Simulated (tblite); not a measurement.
Geometry relaxation, with input and output: C$_{2}$H$_{15}$NSSi$_{5}$

- system: C$_{2}$H$_{15}$NSSi$_{5}$
- method: GFN2-xTB geometry optimisation, gas phase (tblite 0.8.0)

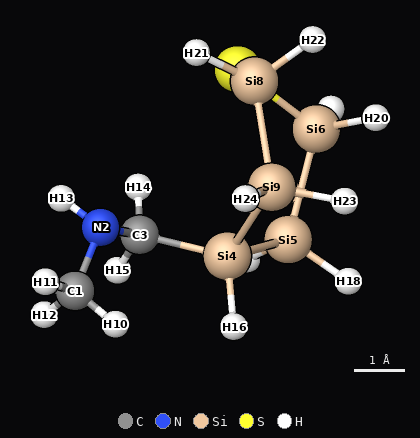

**Figure 1.** The structure as given in the input (ball-and-stick view, seen at a tilt; atoms are numbered from 1 in the order of the input). Bond lengths as drawn: C–H 1.09 to 1.10 Å, C–N 1.45 to 1.48 Å, C–Si 1.86 Å, H–N 1.01 Å, H–Si 1.48 to 1.50 Å, Si–Si 2.30 to 2.32 Å and S–Si 2.14 to 2.16 Å.

Input file:
```
{"job": {"xc": "GFN2-xTB", "basis": "xTB", "kind": "relax"}, "charge": 0, "multiplicity": 1}
C      3.456200    -0.624500    -0.309900
N      2.068900    -0.991000    -0.658100
C      1.220000     0.165600    -0.880200
Si     0.503800     0.869500     0.683800
Si    -1.215300     2.310000     0.152100
Si    -3.127700     1.034700    -0.139300
S     -2.655300    -0.833400    -1.073100
Si    -1.930700    -1.910400     0.651600
Si    -0.424700    -0.796500     1.986300
H      3.497300    -0.063100     0.633700
H      4.040700    -1.532200    -0.180000
H      3.905400    -0.034400    -1.105500
H      2.108600    -1.548600    -1.497300
H      0.390900    -0.165100    -1.525400
H      1.735800     0.947500    -1.456700
H      1.551000     1.602800     1.468600
H     -0.848300     3.041500    -1.100600
H     -1.414900     3.301100     1.235200
H     -4.101500     1.760200    -0.981800
H     -3.739800     0.759300     1.188100
H     -1.321800    -3.155100     0.135200
H     -3.122100    -2.297300     1.457300
H     -1.161600    -0.112800     3.104600
H      0.573500    -1.708000     2.598400
```

The first line tells a small driver script what to run in tblite; the rest is the geometry in Å.

Launched with:
```bash
OMP_NUM_THREADS=1 python <driver script> task.json out
```

The program's output:
```
step      E/eV     max force
  0    -727.27123    1.665
  1    -727.37875    0.716
  2    -727.42740    0.405
  3    -727.45231    0.469
  4    -727.49540    0.460
  5    -727.53096    0.425
  6    -727.55664    0.334
  7    -727.57229    0.217
  8    -727.58271    0.282
  9    -727.59093    0.274
 10    -727.59774    0.179
 11    -727.60270    0.190
 12    -727.60684    0.147
 13    -727.61032    0.144
 14    -727.61303    0.137
 15    -727.61495    0.086
 16    -727.61629    0.083
 17    -727.61745    0.083
 18    -727.61864    0.094
 19    -727.61988    0.073
 20    -727.62101    0.067
 21    -727.62192    0.062
 22    -727.62270    0.055
 23    -727.62345    0.065
 24    -727.62413    0.058
 25    -727.62470    0.044
 26    -727.62518    0.050
 27    -727.62568    0.054
 28    -727.62631    0.070
 29    -727.62709    0.070
 30    -727.62804    0.087
 31    -727.62926    0.090
 32    -727.63086    0.091
 33    -727.63271    0.107
 34    -727.63442    0.091
 35    -727.63579    0.075
 36    -727.63700    0.111
 37    -727.63826    0.110
 38    -727.63948    0.073
 39    -727.64054    0.074
 40    -727.64157    0.079
 41    -727.64266    0.087
 42    -727.64370    0.069
 43    -727.64452    0.067
 44    -727.64515    0.063
 45    -727.64584    0.072
 46    -727.64676    0.089
 47    -727.64781    0.077
 48    -727.64870    0.087
 49    -727.64939    0.074
 50    -727.65004    0.071
 51    -727.65078    0.065
 52    -727.65154    0.055
 53    -727.65222    0.058
 54    -727.65283    0.053
 55    -727.65343    0.060
 56    -727.65399    0.053
 57    -727.65450    0.054
 58    -727.65505    0.058
 59    -727.65575    0.057
 60    -727.65656    0.070
 61    -727.65723    0.055
 62    -727.65767    0.057
 63    -727.65806    0.067
 64    -727.65859    0.060
 65    -727.65950    0.057
 66    -727.66001    0.044
 67    -727.66038    0.050
 68    -727.66070    0.049
 69    -727.66127    0.065
 70    -727.66213    0.077
 71    -727.66325    0.078
 72    -727.66434    0.067
 73    -727.66534    0.065
 74    -727.66646    0.089
 75    -727.66789    0.094
 76    -727.66956    0.092
 77    -727.67111    0.095
 78    -727.67247    0.086
 79    -727.67377    0.082
 80    -727.67503    0.080
 81    -727.67601    0.077
 82    -727.67649    0.060
 83    -727.67710    0.051
 84    -727.67759    0.040
 85    -727.67759    0.040
 86    -727.67778    0.031
 87    -727.67839    0.043
 88    -727.67863    0.050
 89    -727.67915    0.047
 90    -727.67938    0.032
 91    -727.67960    0.038
 92    -727.67980    0.031
 93    -727.68001    0.039
 94    -727.68019    0.030
 95    -727.68035    0.025
 96    -727.68051    0.030
 97    -727.68070    0.044
 98    -727.68088    0.040
 99    -727.68102    0.022
100    -727.68114    0.026
101    -727.68130    0.039
102    -727.68153    0.062
103    -727.68182    0.071
104    -727.68213    0.057
105    -727.68241    0.031
106    -727.68267    0.053
107    -727.68298    0.068
108    -727.68335    0.061
109    -727.68373    0.050
110    -727.68410    0.045
111    -727.68449    0.049
112    -727.68499    0.065
113    -727.68566    0.079
114    -727.68648    0.079
115    -727.68736    0.069
116    -727.68831    0.088
117    -727.68942    0.091
118    -727.69069    0.088
119    -727.69193    0.075
120    -727.69297    0.066
121    -727.69384    0.074
122    -727.69472    0.069
123    -727.69570    0.083
124    -727.69659    0.076
125    -727.69673    0.129
126    -727.69797    0.058
127    -727.69866    0.049
128    -727.69969    0.066
129    -727.70055    0.078
130    -727.70167    0.096
131    -727.70284    0.094
132    -727.70406    0.073
133    -727.70502    0.087
134    -727.70573    0.086
135    -727.70629    0.058
136    -727.70680    0.050
137    -727.70722    0.042
138    -727.70759    0.046
139    -727.70792    0.040
140    -727.70816    0.043
141    -727.70847    0.037
142    -727.70870    0.032
143    -727.70889    0.028
144    -727.70908    0.030
145    -727.70932    0.040
146    -727.70964    0.040
147    -727.70996    0.041
148    -727.71021    0.029
149    -727.71039    0.025
150    -727.71056    0.027
151    -727.71074    0.036
152    -727.71093    0.041
153    -727.71113    0.034
154    -727.71134    0.033
155    -727.71152    0.026
156    -727.71166    0.022
157    -727.71175    0.018
158    -727.71183    0.019
159    -727.71193    0.023
160    -727.71204    0.025
161    -727.71213    0.024
162    -727.71220    0.022
163    -727.71225    0.020
164    -727.71231    0.016
165    -727.71235    0.017
166    -727.71239    0.014
167    -727.71241    0.009
168    -727.71243    0.013
169    -727.71246    0.015
170    -727.71250    0.014
171    -727.71253    0.011
172    -727.71255    0.010
173    -727.71257    0.011
174    -727.71259    0.011
175    -727.71260    0.008
176    -727.71261    0.007
177    -727.71263    0.009
178    -727.71265    0.013
179    -727.71267    0.015
180    -727.71270    0.009
181    -727.71271    0.007
182    -727.71272    0.007
183    -727.71273    0.012
184    -727.71274    0.012
185    -727.71275    0.009
186    -727.71276    0.010
187    -727.71277    0.008
188    -727.71278    0.007
189    -727.71279    0.006
190    -727.71280    0.005
191    -727.71280    0.006
192    -727.71281    0.006
193    -727.71282    0.009
194    -727.71283    0.009
195    -727.71283    0.005
196    -727.71284    0.004
```

Trajectory as extended XYZ (Å, eV, eV/Å), 9 of the 12 frames kept, from step=0 to step=196:
```
24
Properties=species:S:1:pos:R:3:forces:R:3 step=0 energy=-727.27123
C     3.4562   -0.6245   -0.3099   -0.6860  -0.2430   0.1160
N     2.0689   -0.9910   -0.6581    0.7640   0.1980   0.7140
C     1.2200    0.1656   -0.8802    0.1550  -0.3270  -1.1860
Si    0.5038    0.8695    0.6838    0.2350   0.6800   1.5020
Si   -1.2153    2.3100    0.1521    0.1400   0.3800  -0.3550
Si   -3.1277    1.0347   -0.1393   -0.4010   0.9190   0.3100
S    -2.6553   -0.8334   -1.0731   -0.0200  -0.1790  -0.0340
Si   -1.9307   -1.9104    0.6516   -0.1320  -0.9500   0.5340
Si   -0.4247   -0.7965    1.9863    0.2900   0.0880   0.3580
H     3.4973   -0.0631    0.6337   -0.2460  -0.1120  -0.3380
H     4.0407   -1.5322   -0.1800   -0.0500  -0.0890  -0.0110
H     3.9054   -0.0344   -1.1055    0.2370   0.2880  -0.0990
H     2.1086   -1.5486   -1.4973    0.0090  -0.1970  -0.2370
H     0.3909   -0.1651   -1.5254    0.0920   0.0550   0.1590
H     1.7358    0.9475   -1.4567    0.1030   0.0530  -0.1030
H     1.5510    1.6028    1.4686   -0.0800  -0.1540  -0.2830
H    -0.8483    3.0415   -1.1006   -0.2570  -0.0160   0.3870
H    -1.4149    3.3011    1.2352   -0.0250  -0.1120  -0.3180
H    -4.1015    1.7602   -0.9818    0.0810  -0.4690   0.1170
H    -3.7398    0.7593    1.1881    0.0280  -0.0640  -0.4240
H    -1.3218   -3.1551    0.1352   -0.3210   0.3380  -0.1120
H    -3.1221   -2.2973    1.4573    0.1890   0.0780  -0.3980
H    -1.1616   -0.1128    3.1046    0.2620  -0.2940  -0.2630
H     0.5735   -1.7080    2.5984   -0.3680   0.1300  -0.0360
24
Properties=species:S:1:pos:R:3:forces:R:3 step=17 energy=-727.61745
C     3.4438   -0.6326   -0.3100    0.0160   0.0330   0.0270
N     2.0812   -0.9822   -0.6489   -0.0010  -0.0340   0.0340
C     1.2444    0.1857   -0.8940    0.0070  -0.0330   0.0100
Si    0.5920    0.9332    0.7524    0.0080  -0.0190  -0.0210
Si   -1.1718    2.3582    0.1325   -0.0140   0.0310   0.0050
Si   -3.1270    1.1206   -0.1183   -0.0010   0.0780   0.0290
S    -2.6126   -0.8043   -0.9581   -0.0020  -0.0230  -0.0230
Si   -1.9346   -1.9865    0.7231    0.0370  -0.0530   0.0330
Si   -0.3615   -0.8218    1.9795    0.0150   0.0240   0.0080
H     3.4404   -0.0741    0.6244   -0.0060   0.0240   0.0540
H     4.0340   -1.5374   -0.1666   -0.0660  -0.0050  -0.0310
H     3.9342   -0.0091   -1.0748    0.0030  -0.0150   0.0000
H     2.0929   -1.5771   -1.4734   -0.0220   0.0060   0.0010
H     0.3759   -0.1428   -1.4682   -0.0170  -0.0310  -0.0170
H     1.7635    0.9318   -1.5157   -0.0050   0.0440   0.0110
H     1.7041    1.6445    1.4210   -0.0140   0.0010  -0.0200
H    -0.9249    3.1512   -1.0839   -0.0100  -0.0210   0.0170
H    -1.4393    3.3783    1.1566   -0.0040   0.0100   0.0040
H    -4.1673    1.5844   -1.0283    0.0040  -0.0080  -0.0430
H    -3.8044    0.8023    1.1426    0.0160   0.0190   0.0040
H    -1.4474   -3.1658    0.0209    0.0030  -0.0270  -0.0210
H    -3.1660   -2.3778    1.4142    0.0180   0.0220   0.0080
H    -1.0897   -0.1866    3.1032    0.0300  -0.0150  -0.0230
H     0.5284   -1.7725    2.6568    0.0030  -0.0090  -0.0470
24
Properties=species:S:1:pos:R:3:forces:R:3 step=53 energy=-727.65222
C     3.3032   -0.6744   -0.1574   -0.0320  -0.0030  -0.0170
N     1.9558   -0.9898   -0.5837   -0.0390  -0.0230   0.0290
C     1.1841    0.2017   -0.9123    0.0110   0.0050   0.0110
Si    0.5695    1.0187    0.7114    0.0030   0.0170  -0.0190
Si   -1.2142    2.4188    0.1242    0.0260  -0.0030   0.0120
Si   -3.1421    1.1625   -0.1752   -0.0060   0.0070   0.0070
S    -2.6273   -0.8040   -0.9134    0.0220  -0.0260  -0.0300
Si   -1.8322   -1.9889    0.7211    0.0050   0.0070   0.0050
Si   -0.1586   -0.8669    1.8863   -0.0070  -0.0010  -0.0200
H     3.2563   -0.1328    0.7881    0.0130  -0.0210  -0.0160
H     3.8650   -1.5950   -0.0032   -0.0390   0.0110  -0.0120
H     3.8402   -0.0470   -0.8858    0.0470  -0.0130   0.0210
H     1.9965   -1.6094   -1.3891    0.0150   0.0160  -0.0010
H     0.3062   -0.1170   -1.4802    0.0520   0.0090  -0.0240
H     1.7522    0.8935   -1.5534   -0.0250   0.0040  -0.0240
H     1.6969    1.7736    1.2999   -0.0060   0.0220   0.0140
H    -0.9672    3.2332   -1.0762   -0.0070   0.0030   0.0090
H    -1.4883    3.4121    1.1726   -0.0080   0.0050  -0.0030
H    -4.0985    1.5941   -1.1876   -0.0110  -0.0140  -0.0050
H    -3.8926    0.9249    1.0578   -0.0210  -0.0090   0.0260
H    -1.4591   -3.1844   -0.0276    0.0110   0.0210   0.0200
H    -3.0056   -2.3425    1.5232   -0.0100   0.0140   0.0020
H    -0.7320   -0.4344    3.1791    0.0030  -0.0030  -0.0050
H     0.8802   -1.8267    2.2685    0.0040  -0.0240   0.0190
24
Properties=species:S:1:pos:R:3:forces:R:3 step=71 energy=-727.66325
C     3.2495   -0.7460   -0.1068   -0.0260   0.0200  -0.0080
N     1.9083   -0.9771   -0.5999   -0.0470  -0.0210  -0.0010
C     1.2020    0.2517   -0.9385   -0.0030   0.0170   0.0110
Si    0.5716    1.0649    0.6824   -0.0010   0.0300   0.0140
Si   -1.2615    2.4257    0.1378    0.0110  -0.0580  -0.0030
Si   -3.1690    1.1360   -0.1844   -0.0090   0.0140  -0.0170
S    -2.5627   -0.8016   -0.9395   -0.0160   0.0390  -0.0330
Si   -1.7911   -1.9403    0.7331    0.0270  -0.0580   0.0070
Si   -0.0667   -0.8575    1.8547   -0.0590   0.0290  -0.0090
H     3.1922   -0.2049    0.8376   -0.0050  -0.0180   0.0280
H     3.7382   -1.7042    0.0671   -0.0160   0.0300  -0.0020
H     3.8659   -0.1516   -0.7980    0.0250  -0.0160  -0.0240
H     1.9588   -1.5782   -1.4178   -0.0090  -0.0300  -0.0100
H     0.3274   -0.0273   -1.5312    0.0330  -0.0020  -0.0200
H     1.8113    0.9195   -1.5659    0.0050   0.0310   0.0210
H     1.6694    1.8671    1.2649    0.0270   0.0050   0.0030
H    -1.0295    3.2528   -1.0575   -0.0180   0.0160   0.0190
H    -1.5456    3.3996    1.2023    0.0000   0.0000  -0.0150
H    -4.1235    1.5552   -1.2101    0.0420  -0.0410   0.0520
H    -3.9363    0.8614    1.0352    0.0240   0.0010  -0.0370
H    -1.4209   -3.1685    0.0378   -0.0350   0.0110   0.0040
H    -2.9846   -2.2330    1.5287    0.0020  -0.0070   0.0240
H    -0.5784   -0.4730    3.1894    0.0050   0.0100  -0.0230
H     0.9633   -1.8508    2.1655    0.0420  -0.0020   0.0180
24
Properties=species:S:1:pos:R:3:forces:R:3 step=106 energy=-727.68267
C     3.1544   -0.8413   -0.0854   -0.0110  -0.0120   0.0000
N     1.8085   -0.9454   -0.6078   -0.0080   0.0010  -0.0070
C     1.2403    0.3532   -0.9510    0.0080   0.0080   0.0050
Si    0.5970    1.1433    0.6767   -0.0230   0.0110  -0.0080
Si   -1.2867    2.4296    0.1443   -0.0130  -0.0060   0.0030
Si   -3.1379    1.0688   -0.2169   -0.0010   0.0100   0.0050
S    -2.4898   -0.8503   -0.9786   -0.0020   0.0250   0.0030
Si   -1.7278   -1.9436    0.7286    0.0340  -0.0150   0.0380
Si   -0.0029   -0.8168    1.8086   -0.0120  -0.0150   0.0010
H     3.1239   -0.2849    0.8519    0.0250  -0.0040   0.0010
H     3.5415   -1.8394    0.1132   -0.0030  -0.0050   0.0110
H     3.8465   -0.3246   -0.7683   -0.0190  -0.0070   0.0010
H     1.8152   -1.5519   -1.4232   -0.0070  -0.0110  -0.0180
H     0.3958    0.1789   -1.6208    0.0060   0.0030   0.0180
H     1.9554    0.9847   -1.4975    0.0040   0.0050  -0.0120
H     1.6962    1.9496    1.2569   -0.0200   0.0010  -0.0090
H    -1.1049    3.3231   -1.0104   -0.0020   0.0000   0.0010
H    -1.6250    3.3444    1.2442   -0.0050   0.0120   0.0030
H    -4.1201    1.4497   -1.2271    0.0220   0.0010   0.0000
H    -3.8873    0.7773    1.0090    0.0110  -0.0190  -0.0160
H    -1.4270   -3.2211    0.0932    0.0000   0.0130  -0.0050
H    -2.9102   -2.1554    1.5696    0.0120   0.0010  -0.0130
H    -0.5299   -0.4387    3.1419    0.0110  -0.0010  -0.0180
H     1.0629   -1.7695    2.1360   -0.0070   0.0050   0.0150
24
Properties=species:S:1:pos:R:3:forces:R:3 step=124 energy=-727.69659
C     3.0319   -0.9827   -0.1548   -0.0130  -0.0010   0.0010
N     1.6420   -0.9164   -0.5551    0.0030   0.0160  -0.0160
C     1.2178    0.4407   -0.8942   -0.0080   0.0290   0.0080
Si    0.5943    1.2443    0.7390   -0.0170   0.0710  -0.0200
Si   -1.3116    2.4911    0.1751    0.0660  -0.0280   0.0240
Si   -3.0579    1.0252   -0.2738   -0.0210   0.0450   0.0270
S    -2.3339   -0.8761   -0.9935    0.0240  -0.0300  -0.0300
Si   -1.5522   -1.9707    0.7099    0.0250  -0.0080   0.0050
Si    0.0447   -0.7344    1.8560   -0.0320  -0.0120   0.0080
H     3.1806   -0.3428    0.7165   -0.0320  -0.0430   0.0110
H     3.2746   -2.0105    0.1122    0.0270   0.0220   0.0250
H     3.7280   -0.6467   -0.9387   -0.0350  -0.0180  -0.0090
H     1.4895   -1.5428   -1.3416    0.0090   0.0110   0.0180
H     0.3846    0.3683   -1.5957    0.0020  -0.0030   0.0200
H     2.0082    1.0070   -1.4036    0.0130  -0.0300   0.0010
H     1.6806    2.0673    1.3178    0.0080  -0.0160  -0.0340
H    -1.0990    3.4264   -0.9417   -0.0270  -0.0290  -0.0100
H    -1.7533    3.3680    1.2694    0.0100  -0.0040   0.0110
H    -4.0048    1.3696   -1.3277   -0.0120  -0.0020   0.0030
H    -3.8236    0.7116    0.9343   -0.0360  -0.0150  -0.0070
H    -1.1345   -3.1937    0.0326    0.0060   0.0180   0.0020
H    -2.7416   -2.3225    1.4948    0.0250   0.0360  -0.0260
H    -0.5925   -0.3355    3.1363   -0.0030  -0.0100   0.0080
H     1.1164   -1.6250    2.3136    0.0200   0.0010  -0.0200
24
Properties=species:S:1:pos:R:3:forces:R:3 step=142 energy=-727.70870
C     2.9538   -1.0509   -0.1612   -0.0010  -0.0060   0.0130
N     1.5585   -0.9082   -0.5174   -0.0010   0.0110   0.0010
C     1.2095    0.4695   -0.8654   -0.0020   0.0090   0.0010
Si    0.6131    1.3069    0.7627    0.0100   0.0120  -0.0280
Si   -1.3275    2.4939    0.2127   -0.0020  -0.0100   0.0000
Si   -3.0472    1.0015   -0.2701    0.0100   0.0180  -0.0020
S    -2.2322   -0.8506   -1.0271   -0.0060  -0.0160  -0.0170
Si   -1.4466   -1.9467    0.6733   -0.0040  -0.0010   0.0040
Si    0.0828   -0.6824    1.8720   -0.0020  -0.0280   0.0090
H     3.1685   -0.3986    0.6853   -0.0060   0.0020   0.0210
H     3.1461   -2.0811    0.1341    0.0170  -0.0130  -0.0020
H     3.6364   -0.7818   -0.9808   -0.0020  -0.0130   0.0110
H     1.3464   -1.5331   -1.2903   -0.0120  -0.0070   0.0050
H     0.3808    0.4378   -1.5741    0.0090   0.0140  -0.0070
H     2.0391    0.9822   -1.3675   -0.0180   0.0010  -0.0100
H     1.7242    2.1317    1.2872   -0.0150   0.0050  -0.0050
H    -1.1633    3.4081   -0.9285    0.0030   0.0150  -0.0040
H    -1.7659    3.3763    1.3032   -0.0100  -0.0070   0.0100
H    -3.9583    1.3508   -1.3552   -0.0070   0.0000   0.0110
H    -3.8671    0.6297    0.8851    0.0090  -0.0040  -0.0030
H    -0.9879   -3.1522   -0.0079    0.0000   0.0100   0.0020
H    -2.6476   -2.3228    1.4261    0.0060   0.0040  -0.0060
H    -0.6019   -0.3228    3.1408    0.0130   0.0100   0.0070
H     1.1744   -1.5373    2.3500    0.0120  -0.0060  -0.0110
24
Properties=species:S:1:pos:R:3:forces:R:3 step=178 energy=-727.71265
C     2.9309   -1.0686   -0.1272   -0.0050   0.0010   0.0000
N     1.5433   -0.9054   -0.5049   -0.0020   0.0020  -0.0090
C     1.2165    0.4723   -0.8764    0.0020   0.0020  -0.0020
Si    0.6134    1.3266    0.7404    0.0080  -0.0070  -0.0050
Si   -1.3392    2.5003    0.2105   -0.0100   0.0090  -0.0010
Si   -3.0452    0.9974   -0.2804    0.0030   0.0050   0.0020
S    -2.2211   -0.8459   -1.0489    0.0000  -0.0060  -0.0080
Si   -1.4377   -1.9306    0.6601    0.0030   0.0020   0.0020
Si    0.1130   -0.6786    1.8447    0.0030   0.0050  -0.0010
H     3.1388   -0.4256    0.7285    0.0050   0.0000  -0.0020
H     3.1066   -2.1038    0.1624    0.0030   0.0030   0.0040
H     3.6297   -0.8034   -0.9337    0.0010  -0.0020   0.0020
H     1.3261   -1.5406   -1.2679   -0.0030  -0.0020  -0.0010
H     0.3972    0.4436   -1.5960    0.0040  -0.0010   0.0040
H     2.0574    0.9681   -1.3755    0.0010  -0.0010   0.0030
H     1.7160    2.1738    1.2452   -0.0010   0.0020   0.0040
H    -1.1974    3.4536   -0.9023    0.0000  -0.0040   0.0040
H    -1.7874    3.3410    1.3310    0.0020  -0.0060  -0.0020
H    -3.9843    1.3386   -1.3434    0.0000   0.0030  -0.0020
H    -3.8382    0.6085    0.8876   -0.0040  -0.0040   0.0040
H    -0.9849   -3.1422   -0.0138   -0.0030  -0.0020   0.0010
H    -2.6388   -2.2936    1.4174   -0.0010   0.0000   0.0010
H    -0.5388   -0.3265    3.1336   -0.0030   0.0030   0.0030
H     1.2122   -1.5391    2.2960    0.0000  -0.0010  -0.0020
24
Properties=species:S:1:pos:R:3:forces:R:3 step=196 energy=-727.71284
C     2.9290   -1.0722   -0.1272    0.0010  -0.0010   0.0000
N     1.5429   -0.9033   -0.5076    0.0000   0.0000   0.0000
C     1.2235    0.4761   -0.8794    0.0000   0.0000   0.0010
Si    0.6153    1.3293    0.7363    0.0020  -0.0030   0.0000
Si   -1.3422    2.4982    0.2128   -0.0010   0.0000   0.0000
Si   -3.0454    0.9932   -0.2804   -0.0020   0.0000   0.0000
S    -2.2201   -0.8487   -1.0521    0.0000   0.0010   0.0010
Si   -1.4384   -1.9295    0.6605    0.0010   0.0010   0.0000
Si    0.1143   -0.6754    1.8404    0.0000   0.0040   0.0000
H     3.1412   -0.4206    0.7209    0.0030   0.0010   0.0010
H     3.0975   -2.1048    0.1754    0.0000  -0.0020   0.0010
H     3.6304   -0.8220   -0.9360    0.0020   0.0010  -0.0010
H     1.3237   -1.5385   -1.2701   -0.0030   0.0010  -0.0010
H     0.4078    0.4518   -1.6030    0.0020   0.0000   0.0000
H     2.0695    0.9687   -1.3727   -0.0020   0.0020   0.0000
H     1.7130    2.1793    1.2472    0.0000  -0.0010  -0.0030
H    -1.2063    3.4583   -0.8944   -0.0010  -0.0010   0.0000
H    -1.7887    3.3297    1.3404   -0.0010   0.0000   0.0010
H    -3.9832    1.3386   -1.3434    0.0000  -0.0010   0.0000
H    -3.8394    0.5995    0.8859    0.0000   0.0010  -0.0020
H    -0.9915   -3.1458   -0.0092    0.0000  -0.0010   0.0010
H    -2.6391   -2.2865    1.4214   -0.0010   0.0010  -0.0010
H    -0.5386   -0.3200    3.1282    0.0010  -0.0010   0.0020
H     1.2132   -1.5355    2.2931    0.0000  -0.0020   0.0010
```

Results in brief:

```tsv
quantity	value
outcome	converged
total energy	−727.7128 eV
hardware	1 CPU thread, shared host
wall time	3.3 s
peak memory	1 GiB
```

Hardware: one thread of Arm Neoverse V1. The machine was shared with other jobs.
